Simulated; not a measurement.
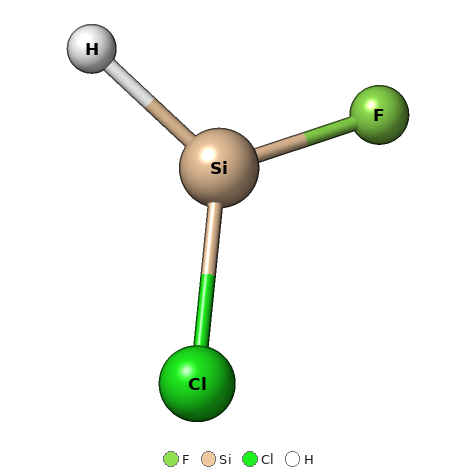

The species has charge +1 and is a spin singlet. The computed structure is the end point of a PBE0-D4/def2-TZVP optimisation. No frequency run is at hand to confirm it as a minimum. Method: RKS PBE0-D4/def2-TZVPP.

Question: What is the LUMO energy (Kohn–Sham orbital)?

Answer: −9.01 eV.

Question: Give the HOMO energy (Kohn–Sham orbital) at this level.

Answer: −16.80 eV.

Cost: the PBE0-D4/def2-TZVPP run behind this (4 atoms in its input) took 1 s on 2 threads of Arm Neoverse V2. The host was shared with other jobs. The program was a development build.
